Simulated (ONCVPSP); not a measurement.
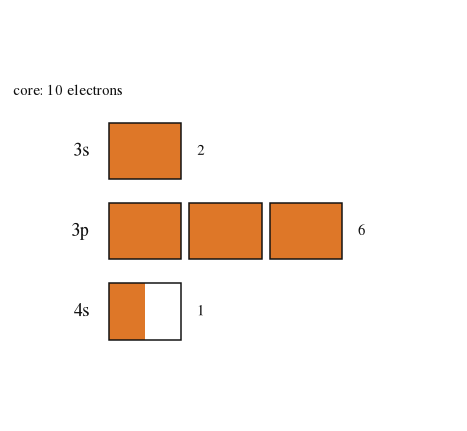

The valence shells of the reference configuration: a box for each of the 2l + 1 orbitals, shaded by the share of the shell that is filled, with the electron count at the right.

Pseudopotential generation: Ca (part 1 of 2)

- system: calcium (Ca, Z = 20), core [Ne], reference valence 3s2 3p6 4s1 (an ion of charge +1), valence charge 10.
- method: ONCV potential, LDA (Perdew-Zunger), fully relativistic, made with ONCVPSP 4.0.1

### The input
```
# ATOM AND REFERENCE CONFIGURATION
# atsym  z   nc   nv     iexc    psfile
  Ca 20.00    3    3        3      upf
#
#   n    l    f
    1    0    2.00
    2    0    2.00
    2    1    6.00
    3    0    2.00
    3    1    6.00
    4    0    1.00
#
# PSEUDOPOTENTIAL AND OPTIMIZATION
# lmax
    2
#
#   l,   rc,      ep,       ncon, nbas, qcut
    0    1.80    0.00    5    9    8.80
    1    1.30    0.00    5    8    6.60
    2    1.75    0.14    4    8    6.50
#
# LOCAL POTENTIAL
# lloc, lpopt,  rc(5),   dvloc0
    4    5    0.95    3.00
#
# VANDERBILT-KLEINMAN-BYLANDER PROJECTORs
# l, nproj, debl
    0    2    1.80
    1    3    2.70
    2    2    1.30
#
# MODEL CORE CHARGE
# icmod, fcfact, rcfact
    3    4.75    1.30
#
# LOG DERIVATIVE ANALYSIS
# epsh1, epsh2, depsh
   -3.00    5.00    0.02
#
# OUTPUT GRID
# rlmax, drl
    6.00    0.01
#
# TEST CONFIGURATIONS
# ncnf
    4
# nvcnf
#   n    l    f
    3
    3    0    2.00
    3    1    6.00
    4    0    2.00
#
    3
    3    0    2.00
    3    1    6.00
    4    0    0.00
#
    3
    3    0    2.00
    3    1    6.00
    4    0    1.50
#
    3
    3    0    1.00
    3    1    6.00
    4    0    2.00
#
```

Hardware: 1 CPU thread, shared host.

Launched with:
```bash
oncvpspr.x < Ca.dat > Ca.out
```

### The program's output (extracts)
```
ONCVPSP  (Optimized Norm-Conservinng Vanderbilt PSeudopotential)
relativistic version 4.0.1

#   n    l    f        energy (Ha)
    1    0    2.00    -1.4496009D+02
    2    0    2.00    -1.5439139D+01
    2    1    6.00    -1.2508081D+01    -1.2643213D+01
    3    0    2.00    -1.9767108D+00
    3    1    6.00    -1.2781654D+00    -1.2925438D+00
    4    0    1.00    -3.3714709D-01

Reference configufation results
  iterations    26
  all-electron total energy (Ha)   -6.78456063D+02

Begin loop to  construct optimized pseudo wave functions
and semi-local pseudopoentials for all angular momenta

Calculating optimized projector #   1

 for l=   0

    Fraction of norm inside rc  0.917726
    Optimizing pswf for qcut=   8.80 a_B^-1,  ecut=  38.73 Ha
    Residual kinetic energy error=  6.11D-08 Ha

    Energy error per electron        Cutoff
         Ha          eV             Ha
         0.01000     0.27211       17.14
         0.00100     0.02721       23.15
         0.00010     0.00272       28.13
         0.00001     0.00027       32.10

Calculating optimized projector #   2

 for l=   0

    Fraction of norm inside rc  0.054502
    Optimizing pswf for qcut=   8.80 a_B^-1,  ecut=  38.73 Ha
    Residual kinetic energy error=  1.99D-08 Ha

    Energy error per electron        Cutoff
         Ha          eV             Ha
         0.01000     0.27211       11.40
         0.00100     0.02721       19.31
         0.00010     0.00272       25.27
         0.00001     0.00027       29.86

   Wellstate for l =  1  n =  5 kap= -2
     eigenvalue =   1.4218
     asymptotic potential =   1.9218
     half-point radius =  3.3916

   Wellstate for l =  1  n =  6 kap= -2
     eigenvalue =   4.1218
     asymptotic potential =   4.6218
     half-point radius =  3.0185

Calculating optimized projector #   1

 for l=   1

    Fraction of norm inside rc  0.583456
    Optimizing pswf for qcut=   6.61 a_B^-1,  ecut=  21.83 Ha
    Residual kinetic energy error=  9.73D-04 Ha

    Energy error per electron        Cutoff
         Ha          eV             Ha
         0.01000     0.27211       10.48
         0.00100     0.02721       21.38
         0.00010     0.00272       93.11
         0.00001     0.00027      114.15

Calculating optimized projector #   2

 for l=   1

    Fraction of norm inside rc  0.059938
    Optimizing pswf for qcut=   6.61 a_B^-1,  ecut=  21.83 Ha
    Residual kinetic energy error=  3.05D-04 Ha

    Energy error per electron        Cutoff
         Ha          eV             Ha
         0.01000     0.27211       10.01
         0.00100     0.02721       13.77
         0.00010     0.00272       30.33
         0.00001     0.00027       93.06

Calculating optimized projector #   3

 for l=   1

    Fraction of norm inside rc  0.046815
    Optimizing pswf for qcut=   6.61 a_B^-1,  ecut=  21.83 Ha
    Residual kinetic energy error=  6.97D-04 Ha

    Energy error per electron        Cutoff
         Ha          eV             Ha
         0.01000     0.27211       11.99
         0.00100     0.02721       16.43
         0.00010     0.00272       92.75
         0.00001     0.00027      172.64

   Wellstate for l =  1  n =  5 kap=  1
     eigenvalue =   1.4075

   Wellstate for l =  1  n =  6 kap=  1
     eigenvalue =   4.1188

Calculating optimized projector #   1

 for l=   1

    Fraction of norm inside rc  0.589695
    Optimizing pswf for qcut=   6.61 a_B^-1,  ecut=  21.83 Ha
    Residual kinetic energy error=  9.42D-04 Ha

    Energy error per electron        Cutoff
         Ha          eV             Ha
         0.01000     0.27211       10.62
         0.00100     0.02721       21.00
         0.00010     0.00272       93.12
         0.00001     0.00027      114.21

Calculating optimized projector #   2

 for l=   1

    Fraction of norm inside rc  0.059793
    Optimizing pswf for qcut=   6.61 a_B^-1,  ecut=  21.83 Ha
    Residual kinetic energy error=  2.91D-04 Ha

    Energy error per electron        Cutoff
         Ha          eV             Ha
         0.01000     0.27211       10.20
         0.00100     0.02721       13.89
         0.00010     0.00272       30.04
         0.00001     0.00027       91.06

Calculating optimized projector #   3

 for l=   1

    Fraction of norm inside rc  0.047112
    Optimizing pswf for qcut=   6.61 a_B^-1,  ecut=  21.83 Ha
    Residual kinetic energy error=  6.43D-04 Ha

    Energy error per electron        Cutoff
         Ha          eV             Ha
         0.01000     0.27211       12.10
         0.00100     0.02721       16.44
         0.00010     0.00272       90.68
         0.00001     0.00027      171.63

WARNING wellstate: localized bound state found for n= 3 l= 2
WARNING this state with energy -0.31530035
WARNING will be used for the first projector

   Wellstate for l =  2  n =  5 kap= -3
     eigenvalue =   0.9847
     asymptotic potential =   1.4847
     half-point radius =  4.7976

Calculating optimized projector #   1

 for l=   2

    Fraction of norm inside rc  0.508642
    Optimizing pswf for qcut=   6.51 a_B^-1,  ecut=  21.18 Ha
    Residual kinetic energy error=  9.59D-04 Ha

    Energy error per electron        Cutoff
         Ha          eV             Ha
         0.01000     0.27211       16.70
         0.00100     0.02721       21.10
         0.00010     0.00272       68.87
         0.00001     0.00027       82.71

Calculating optimized projector #   2

 for l=   2

    Fraction of norm inside rc  0.099688
    Optimizing pswf for qcut=   6.51 a_B^-1,  ecut=  21.18 Ha
    Residual kinetic energy error=  2.36D-03 Ha

    Energy error per electron        Cutoff
         Ha          eV             Ha
         0.01000     0.27211       18.11
         0.00100     0.02721       23.57
         0.00010     0.00272       58.68
         0.00001     0.00027       93.71

   Wellstate for l =  2  n =  3 kap=  2
     eigenvalue =   0.1400

   Wellstate for l =  2  n =  5 kap=  2
     eigenvalue =   0.9839

Calculating optimized projector #   1

 for l=   2

    Fraction of norm inside rc  0.510167
    Optimizing pswf for qcut=   6.51 a_B^-1,  ecut=  21.18 Ha
    Residual kinetic energy error=  9.67D-04 Ha

    Energy error per electron        Cutoff
         Ha          eV             Ha
         0.01000     0.27211       16.71
         0.00100     0.02721       21.12
         0.00010     0.00272       68.95
         0.00001     0.00027       82.75

Calculating optimized projector #   2

 for l=   2

    Fraction of norm inside rc  0.099629
    Optimizing pswf for qcut=   6.51 a_B^-1,  ecut=  21.18 Ha
    Residual kinetic energy error=  2.38D-03 Ha

    Energy error per electron        Cutoff
         Ha          eV             Ha
         0.01000     0.27211       18.13
         0.00100     0.02721       23.59
         0.00010     0.00272       58.81
         0.00001     0.00027       93.77

Construct Vanderbilt / Kleinmman-Bylander projectors

B matrix Hermiticity error, ll=  0  kap= -1
   1   2    9.3790D-05

  Orthonormal projector coefficients  1.0386E+01  1.1467E+00

B matrix Hermiticity error, ll=  1  kap= -2
   1   2   -1.9784D-04
   1   3    3.5887D-04
   2   3    9.2732D-05

  Orthonormal projector coefficients  5.3978E+01  4.7054E+00  1.0688E+00

B matrix Hermiticity error, ll=  1  kap=  1
   1   2   -1.9983D-04
   1   3    3.6135D-04
   2   3    9.3050D-05

  Orthonormal projector coefficients  4.6757E+01  4.6521E+00  1.0665E+00

B matrix Hermiticity error, ll=  2  kap= -3
   1   2   -5.6143D-05

  Orthonormal projector coefficients -4.1646E+00 -1.6999E+00

B matrix Hermiticity error, ll=  2  kap=  2
   1   2   -5.6271D-05

  Orthonormal projector coefficients -4.1712E+00 -1.7025E+00

 Orthonormal scalar projector coefficients, l =  1
  5.1561E+01  4.6880E+00  1.0686E+00  8.2079E-03  3.5793E-04  8.7879E-06

 Orthonormal spin-orbit projector coefficients, l =  1
  5.0085E+00 -1.8575E-01  6.6648E-02 -5.3337E-02  1.6116E-02 -1.0010E-03

 Orthonormal scalar projector coefficients, l =  2
 -4.1672E+00 -1.7009E+00 -7.5440E-07 -2.1932E-07

 Orthonormal spin-orbit projector coefficients, l =  2
  2.9562E-03  1.4772E-03 -5.1940E-04 -2.2980E-04

Model core correction analysis
  based on d2Exc/dn_idn_j

d2excae - all-electron derivatives

   -2.989100D-02   -2.727347D-02   -2.911466D-03
   -2.727353D-02   -2.583535D-02   -4.104502D-03
   -2.910961D-03   -4.102629D-03   -4.165570D-02

d2excps - pseudofunction derivatives with no core correction

   -4.277052D-02   -3.899613D-02   -4.154666D-03
   -3.899661D-02   -3.659076D-02   -5.489429D-03
   -4.153976D-03   -5.486712D-03   -4.453413D-02

rms 2nd derivative error    7.969538E-03

rmatch, rhocmatch    0.6256    9.1644

Teter function model core charge with specified parameters

d2excps - pseudofunction derivatives with core correction

   -3.889542D-02   -3.602776D-02   -3.743294D-03
   -3.602799D-02   -3.427385D-02   -5.177136D-03
   -3.742514D-03   -5.174375D-03   -4.448979D-02

rms 2nd derivative error    5.937460E-03

Pseudoatom total energy  -36.592916

Diagnostic tests using Vanderbilt-Kleinman-Bylander pseudopotentials
  relativistic with J = L +/- 1/2 projectors

   l  kap   rcore       rmatch      e in        delta e    norm test   slope test

   0  -1   1.8036985   1.8584627  -1.9767108   0.0000003   1.0000845   1.0000827
   0  -1   1.8036985   1.8584627  -0.3371471   0.0000023   1.0000270   1.0000229

   1  -2   1.3057890   1.3454356  -1.2781654  -0.0000161   1.0000830   1.0001254
   1   1   1.3057890   1.3454356  -1.2925438   0.0000029   1.0000875   1.0000891
   1  -2   1.3057890   1.3454356   1.4218346   0.0000074   1.0002768   1.0002768
   1   1   1.3057890   1.3454356   1.4188356   0.0000081   1.0002775   1.0002775
   1  -2   1.3057890   1.3454356   4.1218346   0.0001301   1.0003510   1.0003510
   1   1   1.3057890   1.3454356   4.1187113   0.0001379   1.0003499   1.0003499

   2  -3   1.7505481   1.8036985  -0.3153003  -0.0000019   1.0000316   1.0000535
   2   2   1.7505481   1.8036985  -0.3160656   0.0000063   1.0000378   0.9999953
   2  -3   1.7505481   1.8036985   0.9846996   0.0000038   1.0001440   1.0001440
   2   2   1.7505481   1.8036985   0.9843074   0.0000044   1.0001430   1.0001430

Diagnostic tests using Vanderbilt-Kleinman-Bylander pseudopotentials
  relativistic with scalar and spin-orbit non-local projectors

   l  kap   rcore       rmatch      e in        delta e    norm test   slope test

   0  -1   1.8036985   1.8584627  -1.9767108   0.0000003   1.0000845   1.0000827
   0  -1   1.8036985   1.8584627  -0.3371471   0.0000023   1.0000270   1.0000229

   1  -2   1.3057890   1.3454356  -1.2781654  -0.0000589   1.0000812   1.0000504
   1   1   1.3057890   1.3454356  -1.2925438  -0.0001163   1.0000818   0.9998868
   1  -2   1.3057890   1.3454356   1.4218346  -0.0000276   1.0002667   1.0002667
   1   1   1.3057890   1.3454356   1.4188356  -0.0000795   1.0002494   1.0002494
   1  -2   1.3057890   1.3454356   4.1218346   0.0001296   1.0003507   1.0003507
   1   1   1.3057890   1.3454356   4.1187113   0.0001372   1.0003513   1.0003513

   2  -3   1.7505481   1.8036985  -0.3153003  -0.0000018   1.0000316   1.0000540
   2   2   1.7505481   1.8036985  -0.3160656   0.0000064   1.0000378   0.9999958
   2  -3   1.7505481   1.8036985   0.9846996   0.0000040   1.0001440   1.0001440
   2   2   1.7505481   1.8036985   0.9843074   0.0000046   1.0001430   1.0001430

Ghost test for J = L + 1/2

 Testing for bound ghosts
   n   l    E NL Schr. Eq   E Basis Diag.   E Cutoff

   1   0       -1.976710       -1.976707    107.60
   2   0       -0.337145       -0.277917    107.60

   2   1       -1.278181       -1.275897    231.35

   3   2       -0.315302       -0.305831    112.19

 Testing for highly-localized positive-energy ghosts
       l    <radius>/rc     E Basis Diag.   E Cutoff

       1        0.334240      126.430006    231.35  WARNING - GHOST(+)

Ghost test for J = L - 1/2

 Testing for bound ghosts
   n   l    E NL Schr. Eq   E Basis Diag.   E Cutoff

   1   0       -1.976710       -1.976707    107.60
   2   0       -0.337145       -0.277917    107.60

   2   1       -1.292541       -1.290378    231.35

   3   2       -0.316059       -0.306667    112.19

 Testing for highly-localized positive-energy ghosts
       l    <radius>/rc     E Basis Diag.   E Cutoff

       1        0.473402      124.241360    231.35  WARNING - GHOST(+)

Test configuration 0

   n   l kap    f        eae           eps        diff
   1   0  -1  2.0000 -144.96009276
   2   0  -1  2.0000  -15.43913884
   2   1  -2  4.0000  -12.50808130
   2   1   1  2.0000  -12.64321316
   3   0  -1  2.0000   -1.97671076   -1.97671045    3.07E-07
   3   1  -2  4.0000   -1.27816540   -1.27818147   -1.61E-05
   3   1   1  2.0000   -1.29254378   -1.29254086    2.92E-06
   4   0  -1  1.0000   -0.33714709   -0.33714477    2.32E-06

    Total energies and differences
      AE_ref= -6.78456063E+02  AE_tst= -6.78456063E+02  dif=  0.00E+00
      PS_ref= -3.65929161E+01  PS_tst= -3.65929161E+01  dif= -1.42E-14
      PSP excitation error=  1.42E-14

Test configuration 1

   n   l kap    f        eae           eps        diff
   1   0  -1  2.0000 -144.69892953
   2   0  -1  2.0000  -15.17912377
   2   1  -2  4.0000  -12.24799223
   2   1   1  2.0000  -12.38311544
   3   0  -1  2.0000   -1.72050060   -1.72046151    3.91E-05
   3   1  -2  4.0000   -1.02325749   -1.02327455   -1.71E-05
   3   1   1  2.0000   -1.03755357   -1.03755016    3.41E-06
   4   0  -1  2.0000   -0.14216913   -0.14216685    2.28E-06

    Total energies and differences
      AE_ref= -6.78456063E+02  AE_tst= -6.78693565E+02  dif= -2.38E-01
      PS_ref= -3.65929161E+01  PS_tst= -3.68304165E+01  dif= -2.38E-01
      PSP excitation error= -1.19E-06

Test configuration 2
```

(Continued in part 2.) Outcome of the run: generated.

Time and hardware: the ONCVPSP run behind this needed 4.4 s of wall time on one thread (processor not recorded).
